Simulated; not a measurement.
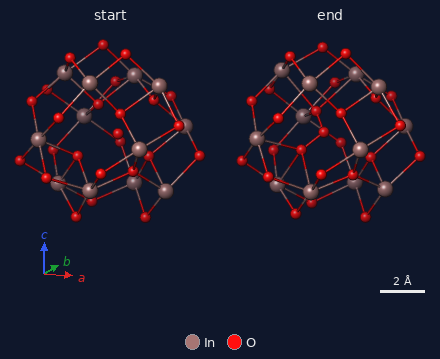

The structure of a defect cell of composition In$_{31}$O$_{49}$ (cell charge +2) before (left) and after (right) a relaxation, at one scale.

Style: ball-and-stick. Shown: the atoms within 5.0 Å of the atom that moves most (axes of the cell of the calculation (origin shifted)), slightly off an axis.

All numbers below come from an electronic-structure code, DFT, PBEsol, PAW, plane waves. Settings: plane-wave cutoff 420 eV; k-point mesh 1 × 1 × 1; mesh shifted by (0.25, 0.25, 0.25); collinear spin; atoms relaxed in a fixed cell; force threshold 0.03 eV/Å; at most 80 steps.

### What changed between the two?

After 10 accepted moves (11 points after the start) the energy has fallen by 3.854 eV per cell of the calculation. The largest force component goes from 1.2 to 0.015 eV/Å. The line search rejected the trial step at point 7 of the run. The largest move is that of an O atom, 0.73 Å along −a. Largest moves by element: O 0.73 Å, In 0.21 Å. The cell doesn't change. Near-neighbour distances that change, for instance: O–O 2.140 → 1.348 Å, In–O 2.182 → 2.602 Å, In–O 2.234 → 2.602 Å, In–O 2.168 → 2.488 Å. New bonds form, among them: O–O (2.13 → 1.35 Å), O–O (2.14 → 1.35 Å). Bond angles that change, for instance: In–O–In 99.9° → 88.6°, In–O–In 100.9° → 89.8°, In–O–In 99.4° → 89.9°. The program noted that the starting moments weren't kept. The run may lie on a higher electronic state than the lowest, so the end point isn't shown to be the ground-state structure.

Limits of the set-up: the cell is charged, on a uniform background, and energies carry no finite-size correction.

Run time: the PBEsol relaxation behind this (80 atoms in its input) took 44 s on one NVIDIA GB300 GPU, with 8 threads of Arm Neoverse V2. Launch command: `dft run in.yaml --threads 8 --pin off --max-ram 118750MiB --runs-dir r --events-out ev --progress --plain --backend cuda --devices 0,`. The host was shared with other jobs. The program was a development build.
